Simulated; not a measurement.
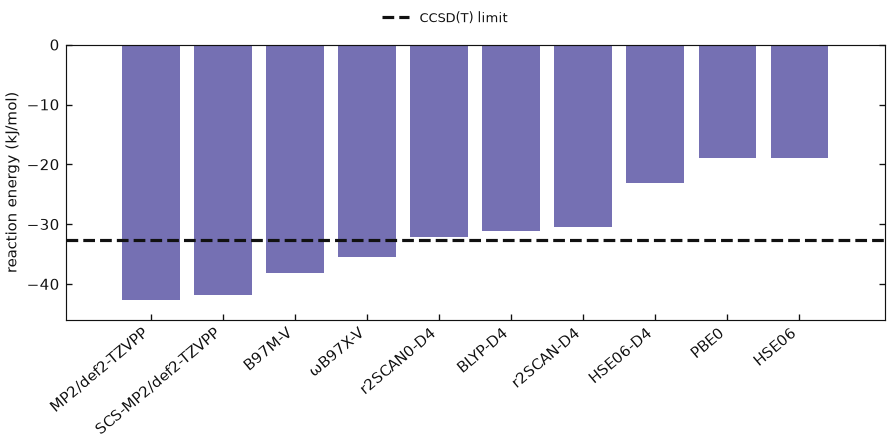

Electronic reaction energy of CH₇GaSi (C[SiH2][GaH2]) + C₂H₇N (CNC) → C₃H₁₁NSi (C[SiH2]N(C)C) + GaH₃ ([GaH3]) (SMILES in brackets) at several levels (functionals in def2-TZVPP unless a basis is named), isolated molecules at PBE0-D4 triple-zeta geometries, minima by their frequencies, no zero-point or thermal terms. The line is frozen-core CCSD(T) at the basis limit (MP2 extrapolated from triple and quadruple zeta, plus CCSD(T) less MP2 in a smaller set). No dispersion term is added to PBE0 and HSE06. The distance of MP2/def2-TZVPP and SCS-MP2/def2-TZVPP to the limit includes basis error.

**Which level comes closest to the line (CCSD(T) limit), and which misses most?**

Closest r2SCAN0-D4 (−32.2 kJ/mol), against −32.7 kJ/mol; farthest HSE06 (−18.9 kJ/mol).

**Give the values.**

```
             level  kJ/mol  less CCSD(T) limit
    MP2/def2-TZVPP   −42.6                −9.9
SCS-MP2/def2-TZVPP   −41.8                −9.1
            B97M-V   −38.1                −5.4
           ωB97X-V   −35.5                −2.8
        r2SCAN0-D4   −32.2                 0.5
           BLYP-D4   −31.1                 1.6
         r2SCAN-D4   −30.4                 2.3
          HSE06-D4   −23.2                 9.5
              PBE0   −19.0                13.7
             HSE06   −18.9                13.8
     CCSD(T) limit   −32.7                 0.0
```

Note: no scalar relativity up to krypton; outer-core shells are correlated without core-valence functions, which makes the correlated values less sure; one conformer of each flexible molecule.
